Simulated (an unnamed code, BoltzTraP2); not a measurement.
# Ba2SO (invented, alpha-NaFeO2 type): deformation potentials from strained cells

What does a small strain do to the gap and valleys of Ba2SO (invented, alpha-NaFeO2 type)? The cell was relaxed beforehand at this level; its volume lies 2.7 % over that of the starting entry.

Main program and level: unnamed code; DFT PBE, scalar-relativistic, plane waves, PAW.

## 1. Set-up

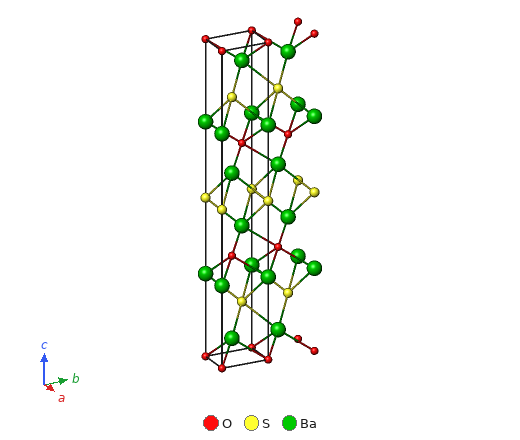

The starting structure, seen slightly off an axis (oxygen red, sulfur yellow, barium green). 1×2×1 cells are drawn. This picture shows the conventional cell, with its axes. Bonds to atoms that aren't drawn are left out. Some periodic images of atoms are drawn too.

Coordinates:

```cif
data_structure
_symmetry_space_group_name_H-M 'P 1'
_symmetry_Int_Tables_number 1
_cell_length_a 7.4008
_cell_length_b 7.4008
_cell_length_c 7.4008
_cell_angle_alpha 33.098
_cell_angle_beta 33.098
_cell_angle_gamma 33.098
_cell_volume 107.59
loop_
_atom_site_label
_atom_site_type_symbol
_atom_site_fract_x
_atom_site_fract_y
_atom_site_fract_z
_atom_site_occupancy
O1 O 0.00000 0.00000 0.00000 1
S2 S 0.50000 0.50000 0.50000 1
Ba3 Ba 0.26049 0.26049 0.26049 1
Ba4 Ba 0.73951 0.73951 0.73951 1
```

## 2. Tight relaxation

The runs that follow take small differences, which need a base closer to rest than an ordinary relaxation gives.

The input, input.yaml:

```yaml
crystal:
  lattice:
    - [2.1080402777, 1.217077452, 6.9890499557]
    - [-2.1080402777, 1.217077452, 6.9890499557]
    - [0.0, -2.4341554134, 6.989049867]
  atoms:
    - { symbol: O, position: [1.0, 0.0, 0.0] }
    - { symbol: S, position: [0.5, 0.5, 0.5] }
    - { symbol: Ba, position: [0.260489824, 0.260489824, 0.260489824] }
    - { symbol: Ba, position: [0.739510176, 0.739510176, 0.739510176] }
kpoints:
  mp_grid: { grid: [9, 9, 9] }
hamiltonian:
  xc: pbe
scf:
  occupations: { method: fixed }
output:
  forces: true
  stress: true
  eigenvalues: true
relax:
  adjacent_minimum: "off"
  f_tol: 0.001
  max_steps: 60
  cell: { stress_tol: 0.01 }
```

The run is started by

```
> dft run input.yaml --threads 2 --pin off --max-ram 5120MiB --backend cpu --events-out ev --progress --plain --runs-dir out
```

Numbers of over 12 decimals in the logs are rounded to 6 here.

The program printed:

```text
[...]
cell:  # Å, volume = 107.6015 Å³
    - [2.108325, 1.217242, 6.987999]
    - [-2.108325, 1.217242, 6.987999]
    - [0, -2.434484, 6.987999]
  atoms:
    - { symbol: O, position: [1.0, 0.0, 0.0] }
    - { symbol: S, position: [0.5, 0.5, 0.500000] }
    - { symbol: Ba, position: [0.260484, 0.260484, 0.260484] }
    - { symbol: Ba, position: [0.739516, 0.739516, 0.739516] }
[key lines of the parts left out:]
SCF converged after 6 iterations
Free energy (F): -13375.092668 eV
Fermi energy:    6.944623 eV
P = ⅓ Tr σ = 0.0013 GPa (0.013 kbar)
```

It took 7.2 s on 2 threads of AMD EPYC 9R45, shared host; peak memory 0.56 GiB; 14 s of CPU time.

Little changed from the start: no atom moved by 0.005 Å and no cell edge by 0.1 %.

This step gave:

| Quantity | Value |
| --- | --- |
| free energy | -13375.0927 eV |
| pressure | 0.001301 GPa |
| energy per atom | -3343.7732 eV |
| volume per atom | 26.90 Å³ |
| VBM k | 0, 0, 0 |
| CBM k | 0.1111, -0.4444, -0.4444 |
| gap on the ground-state mesh | 2.156 eV |
| direct gap on the ground-state mesh | 2.238 eV |

## 3. Curvature at the band edges

The curvature is taken from levels at small steps around each extremum, in 13 directions and at two step lengths.

The input, input.yaml:

```yaml
crystal:
  lattice:
    - [2.1083248227, 1.2172417341, 6.9879988833]
    - [-2.1083248227, 1.2172417341, 6.9879988833]
    - [0.0, -2.4344839776, 6.9879987946]
  atoms:
    - { symbol: O, position: [1.0, 0.0, 0.0] }
    - { symbol: S, position: [0.5, 0.5, 0.5] }
    - { symbol: Ba, position: [0.2604839809, 0.2604839809, 0.2604839809] }
    - { symbol: Ba, position: [0.7395160191, 0.7395160191, 0.7395160191] }
kpoints:
  mp_grid: { grid: [9, 9, 9] }
hamiltonian:
  xc: pbe
scf:
  occupations: { method: gaussian, width: 0.01 }
  n_extra_bands: 10
output:
  eigenvalues: true
  eigenstates:
    kpoints:
      - [0.0, -0.5, -0.5]
      - [0.002684403, -0.502684403, -0.5]
      - [0.00154984, -0.49845016, -0.503099681]
      - [0.008897397, -0.491102603, -0.491102604]
      - [0.002994062, -0.500802257, -0.502191806]
      - [0.000802257, -0.502994062, -0.497808194]
      - [0.008189569, -0.49560675, -0.493708591]
      - [-0.00439325, -0.508189569, -0.506291409]
      [... 151 more points cut here ...]
checkpoint:
  read: start.run
  write: ck
  compress: false
  write_wavefunctions: false
  write_every: 100000
```

The program printed:

```text
Warning: checkpoint.read: basis.xc_grid differs: saved 2, current 1 (points along each axis for each point of the dense box; where the key is left out runs that use forces, runs that use the stress, dielectric runs by a finite field, finite-displacement phonons, runs of phonons.displacement_patterns under a GGA or a meta-GGA, phonons by method: dfpt, dielectric runs by the response, runs on support functions, runs on [...]
[...]
--- Band table (eV; the first three rows and the last of 85) ---
  k-point 0: bands = [... 12 lower, 5.7768, 6.7281, 6.9446, 6.9446, 10.3635, 11.1722, 11.1757, 11.1757, ... 6 higher]
  k-point 1: bands = [... 12 lower, 5.9108, 6.5052, 6.7102, 6.8801, 10.6621, 10.9284, 11.4383, 11.4790, ... 6 higher]
  k-point 2: bands = [... 12 lower, 5.9534, 6.3283, 6.5033, 6.7356, 10.4602, 11.2295, 11.6722, 12.1043, ... 6 higher]
  k-point 84: bands = [... 12 lower, 5.9551, 6.2521, 6.6224, 6.6806, 10.2382, 11.3371, 11.8656, 11.8742, ... 6 higher]
[key lines of the parts left out:]
SCF converged after 7 iterations
Free energy (F): -13375.092734 eV
Fermi energy:    8.022505 eV
```

Run time: 4.3 s. Hardware: 2 threads; peak memory 0.53 GiB.

Numbers from this step:

```yaml
gap: 2.118 eV
least_direct_gap_at_the_extrema: 2.194 eV
```

Principal masses from central differences at 0.008 and 0.03 1/Å; none where several bands meet, where no mass tensor could be fitted or where the gap at the point is too small for a parabola. Band extrema:

```tsv
band	point	k1	k2	k3	valleys in the zone	degeneracy	E - E_VBM (eV)	direct gap there (eV)	m1 (m_e)	m2 (m_e)	m3 (m_e)	DOS mass of one valley (m_e)	conductivity mass (m_e)	non-parabolicity (1/eV)
conduction	F	0	-0.5	-0.5	3	1	2.118	2.194	0.345	0.39	1.36	0.568	0.484	-
valence	Γ	0	0	0	1	2	0	3.419	-	-	-	-	-	-
valence	F	0	-0.5	-0.5	3	1	-0.0763	2.194	0.432	0.917	7.87	1.46	0.849	-
```

The refined gap is 2.118 eV, 38 meV under the value on the ground-state mesh, which misses an extremum. Spin–orbit coupling is left out, and with these heavy atoms it can move the edges and change the masses.

## 4. Strained cell: uniform, +0.5 %

Uniform scaling of the cell gives the volume potentials and the stiffness against it.

The cell differs from the one that the last finished run ended in (a 7.400 → 7.437 Å, b 7.400 → 7.437 Å, c 7.400 → 7.437 Å).

The input, input.yaml:

```yaml
crystal:
  lattice:
    - [2.1188664468, 1.2233279428, 7.0229388777]
    - [-2.1188664468, 1.2233279428, 7.0229388777]
    - [0.0, -2.4466563975, 7.0229387886]
  atoms:
    - { symbol: O, position: [1.0, 0.0, 0.0] }
    - { symbol: S, position: [0.5, 0.5, 0.5] }
    - { symbol: Ba, position: [0.2604839809, 0.2604839809, 0.2604839809] }
    - { symbol: Ba, position: [0.7395160191, 0.7395160191, 0.7395160191] }
kpoints:
  mp_grid: { grid: [6, 6, 6] }
hamiltonian:
  xc: pbe
scf:
  occupations: { method: gaussian, width: 0.01 }
  n_extra_bands: 8
output:
  forces: true
  stress: true
  eigenvalues: true
  eigenstates:
    kpoints: [[0.0, 0.5, 0.5], [0.5, 0.0, 0.5], [0.5, 0.5, 0.0], [0.0, 0.0, 0.0]]
  write_potential: true
  volumetric_format: npy
relax:
  adjacent_minimum: "off"
  f_tol: 0.002
  max_steps: 30
```

The program printed:

```text
[...]
--- Relaxed structure (3 steps of the walk, 2 accepted, 0 SCFs on fresh bases) ---
  F+E_penalty+E_count = -13375.08873765 eV   max|allowed force component| = 1.304e-4 eV/Å
  atoms:
    - { symbol: O, position: [1.0, 0.0, -5.551115123125783e-17] }
    - { symbol: S, position: [0.500000, 0.500000, 0.500000] }
    - { symbol: Ba, position: [0.260328, 0.260328, 0.260328] }
    - { symbol: Ba, position: [0.739672, 0.739672, 0.739672] }
[key lines of the parts left out:]
SCF converged after 6 iterations
Free energy (F): -13375.088738 eV
Fermi energy:    7.857351 eV
P = ⅓ Tr σ = -0.7362 GPa (-7.362 kbar)
```

Run time: 3 s. Hardware: 2 threads; peak memory 0.48 GiB; 5.6 s of CPU time.

Hardly anything moved in the relaxation; the energy changed by under 0.2 meV an atom.

From the run's Fermi level; bands 1 to 16 are filled. Levels at the listed points:

```tsv
k1	k2	k3	band 14 (eV)	band 15 (eV)	band 16 (eV)	band 17 (eV)	band 18 (eV)	band 19 (eV)
0	0.5	0.5	-1.333	-1.256	-1.15	1.069	4.034	4.569
0.5	0	0.5	-1.333	-1.256	-1.15	1.069	4.034	4.569
0.5	0.5	0	-1.333	-1.256	-1.15	1.069	4.034	4.569
0	0	0	-1.274	-1.069	-1.069	2.278	3.138	3.153
```

The pressure is -0.74 GPa.

## 5. Strained cell: uniform, -0.5 %

The same strain reversed: the difference of the two runs gives the linear term.

The cell differs from the one that the last finished run ended in (a 7.437 → 7.363 Å, b 7.437 → 7.363 Å, c 7.437 → 7.363 Å).

input.yaml, as its differences from that of step 4:

```diff
@@ -2,5 +2,5 @@
   lattice:
-    - [2.1188664468, 1.2233279428, 7.0229388777]
-    - [-2.1188664468, 1.2233279428, 7.0229388777]
-    - [0.0, -2.4466563975, 7.0229387886]
+    - [2.0977831986, 1.2111555255, 6.9530588889]
+    - [-2.0977831986, 1.2111555255, 6.9530588889]
+    - [0.0, -2.4223115577, 6.9530588006]
   atoms:
```

The program printed:

```text
[...]
Crystal: 4 atoms, lattice volume = 105.996 Å³
Basis set: ecut = 420 eV, 2057 PW (Γ), FFT grids on a1−a2, a2, −a2+a3, exchange–correlation on 60×100×60 points (8 copies of the dense FFT grid, shifted against one another)
Bands: 24, of which v1, the nominal top of the filled ones, is band 16 counted from 1 (15 counted from 0)
Symmetry: 12 space group operations
[...]
--- Relaxed structure (3 steps of the walk, 2 accepted, 0 SCFs on fresh bases) ---
  F+E_penalty+E_count = -13375.08849929 eV   max|allowed force component| = 1.205e-4 eV/Å
  atoms:
    - { symbol: O, position: [1.0, -5.551115123125783e-17, 0.0] }
    - { symbol: S, position: [0.500000, 0.500000, 0.5] }
    - { symbol: Ba, position: [0.260635, 0.260635, 0.260635] }
    - { symbol: Ba, position: [0.739365, 0.739365, 0.739365] }
[key lines of the parts left out:]
SCF converged after 6 iterations
Free energy (F): -13375.088499 eV
Fermi energy:    8.152958 eV
P = ⅓ Tr σ = 0.7966 GPa (7.966 kbar)
```

Elapsed: 2.7 s, on 2 threads; peak memory 0.48 GiB; 5 s of CPU time.

Hardly anything moved in the relaxation; the energy changed by under 0.2 meV an atom.

From the run's Fermi level; bands 1 to 16 are filled. Levels at the listed points:

```tsv
k1	k2	k3	band 14 (eV)	band 15 (eV)	band 16 (eV)	band 17 (eV)	band 18 (eV)	band 19 (eV)
0	0.5	0.5	-1.292	-1.234	-1.119	1.048	4.15	4.71
0.5	0	0.5	-1.292	-1.234	-1.119	1.048	4.15	4.71
0.5	0.5	0	-1.292	-1.234	-1.119	1.048	4.15	4.71
0	0	0	-1.277	-1.048	-1.048	2.442	3.191	3.191
```

The pressure is 0.80 GPa.

## 6. Strained cell: along x, +0.5 %

A stretch along x gives the potentials and stresses for that axis.

The cell differs from the one that the last finished run ended in (a 7.363 → 7.403 Å, b 7.363 → 7.403 Å, c 7.363 → 7.400 Å).

input.yaml, as its differences from that of step 5:

```diff
@@ -2,5 +2,5 @@
   lattice:
-    - [2.0977831986, 1.2111555255, 6.9530588889]
-    - [-2.0977831986, 1.2111555255, 6.9530588889]
-    - [0.0, -2.4223115577, 6.9530588006]
+    - [2.1188664468, 1.2172417341, 6.9879988833]
+    - [-2.1188664468, 1.2172417341, 6.9879988833]
+    - [0.0, -2.4344839776, 6.9879987946]
   atoms:
```

The program printed:

```text
[...]
Crystal: 4 atoms, lattice volume = 108.140 Å³
Basis set: ecut = 420 eV, 2115 PW (Γ), FFT grids on a1−a2, a2, −a2+a3, exchange–correlation on 60×100×60 points (8 copies of the dense FFT grid, shifted against one another)
Bands: 24, of which v1, the nominal top of the filled ones, is band 16 counted from 1 (15 counted from 0)
Symmetry: 4 space group operations
[...]
--- Relaxed structure (4 steps of the walk, 4 accepted, 0 SCFs on fresh bases) ---
  F+E_penalty+E_count = -13375.09192765 eV   max|allowed force component| = 2.958e-5 eV/Å
  atoms:
    - { symbol: O, position: [1.000000, -5.551115123125783e-17, 0.0] }
    - { symbol: S, position: [0.500000, 0.500000, 0.5] }
    - { symbol: Ba, position: [0.259414, 0.259414, 0.262511] }
    - { symbol: Ba, position: [0.740586, 0.740586, 0.737489] }
[key lines of the parts left out:]
SCF converged after 6 iterations
Free energy (F): -13375.091928 eV
Fermi energy:    7.952873 eV
P = ⅓ Tr σ = -0.2463 GPa (-2.463 kbar)
```

Elapsed: 6.5 s, on 2 threads; peak memory 0.51 GiB; 13 s of CPU time.

Step by step:

```tsv
step	energy less that of the first step (eV)	largest force component (eV/Å)
1	0.0000	0.0139
2	0.0000	0.0256
3	-0.0001	0.0029
4	-0.0001	0.0000
```

The run keeps the 4 symmetry operations that it works with, so distortions that break them were not tested.

The relaxed structure:

```cif
data_structure
_symmetry_space_group_name_H-M 'P 1'
_symmetry_Int_Tables_number 1
_cell_length_a 7.4029
_cell_length_b 7.4029
_cell_length_c 7.3999
_cell_angle_alpha 33.143
_cell_angle_beta 33.143
_cell_angle_gamma 33.264
_cell_volume 108.14
loop_
_atom_site_label
_atom_site_type_symbol
_atom_site_fract_x
_atom_site_fract_y
_atom_site_fract_z
_atom_site_occupancy
O1 O 0.00000 0.00000 0.00000 1
S2 S 0.50000 0.50000 0.50000 1
Ba3 Ba 0.25941 0.25941 0.26251 1
Ba4 Ba 0.74059 0.74059 0.73749 1
```

From the run's Fermi level; bands 1 to 16 are filled. Levels at the listed points:

```tsv
k1	k2	k3	band 14 (eV)	band 15 (eV)	band 16 (eV)	band 17 (eV)	band 18 (eV)	band 19 (eV)
0	0.5	0.5	-1.321	-1.249	-1.136	1.068	4.074	4.62
0.5	0	0.5	-1.321	-1.249	-1.136	1.068	4.074	4.62
0.5	0.5	0	-1.308	-1.244	-1.15	1.056	4.084	4.615
0	0	0	-1.27	-1.074	-1.056	2.341	3.141	3.161
```

From the first step to the last the energy fell by 0.000 eV, and the largest move was 0.008 Å (Ba3 and 1 other atom alike).

## 7. Strained cell: along x, -0.5 %

The opposite sign, so that central differences cancel the even orders.

The cell differs from the one that the last finished run ended in (γ 33.3 → 33.0°; other edges change by under 0.2 %).

input.yaml, as its differences from that of step 6:

```diff
@@ -2,4 +2,4 @@
   lattice:
-    - [2.1188664468, 1.2172417341, 6.9879988833]
-    - [-2.1188664468, 1.2172417341, 6.9879988833]
+    - [2.0977831986, 1.2172417341, 6.9879988833]
+    - [-2.0977831986, 1.2172417341, 6.9879988833]
     - [0.0, -2.4344839776, 6.9879987946]
```

The program printed:

```text
[...]
Crystal: 4 atoms, lattice volume = 107.064 Å³
Basis set: ecut = 420 eV, 2087 PW (Γ), FFT grids on a1−a2, a2, −a2+a3, exchange–correlation on 60×100×60 points (8 copies of the dense FFT grid, shifted against one another)
Bands: 24, of which v1, the nominal top of the filled ones, is band 16 counted from 1 (15 counted from 0)
Symmetry: 4 space group operations
[...]
--- Relaxed structure (3 steps of the walk, 3 accepted, 0 SCFs on fresh bases) ---
  F+E_penalty+E_count = -13375.09181889 eV   max|allowed force component| = 8.441e-4 eV/Å
  atoms:
    - { symbol: O, position: [1.000000, -1.1102230246251565e-16, 5.551115123125783e-17] }
    - { symbol: S, position: [0.500000, 0.500000, 0.5] }
    - { symbol: Ba, position: [0.261526, 0.261526, 0.258472] }
    - { symbol: Ba, position: [0.738474, 0.738474, 0.741528] }
[key lines of the parts left out:]
SCF converged after 6 iterations
Free energy (F): -13375.091819 eV
Fermi energy:    8.058172 eV
P = ⅓ Tr σ = 0.2612 GPa (2.612 kbar)
```

Wall time 5.1 s (2 threads); peak memory 0.54 GiB.

Step by step:

```tsv
step	energy less that of the first step (eV)	largest force component (eV/Å)
1	0.0000	0.0138
2	-0.0001	0.0203
3	-0.0001	0.0008
```

The run keeps the 4 symmetry operations that it works with, so distortions that break them were not tested.

The relaxed structure:

```
O S Ba
1.0
     2.09778    1.21724    6.98800
    -2.09778    1.21724    6.98800
     0.00000   -2.43448    6.98800
O S Ba
1 1 2
Direct
  0.00000 0.00000 0.00000
  0.50000 0.50000 0.50000
  0.26153 0.26153 0.25847
  0.73847 0.73847 0.74153
```

From the run's Fermi level; bands 1 to 16 are filled. Levels at the listed points:

```tsv
k1	k2	k3	band 14 (eV)	band 15 (eV)	band 16 (eV)	band 17 (eV)	band 18 (eV)	band 19 (eV)
0	0.5	0.5	-1.309	-1.246	-1.136	1.046	4.105	4.657
0.5	0	0.5	-1.309	-1.246	-1.136	1.046	4.105	4.657
0.5	0.5	0	-1.321	-1.252	-1.123	1.058	4.095	4.663
0	0	0	-1.284	-1.065	-1.046	2.374	3.158	3.175
```

From the first step to the last the energy fell by 0.000 eV, and the largest move was 0.007 Å (Ba4 and 1 other atom alike).

(Part 1 of 2 ends here.)

[Launcher and loader lines and one remark on files are left out of these logs.]

[Logs are printed without paths, hosts, clocks, repeated set-up lines and the standing remarks that a program may print on its own settings, such as how far it seeks lower states.]

[Hosts, paths, dates, database ids (printed as entryN), source tags and the programs' standing remarks are cut or masked in the printed files.]
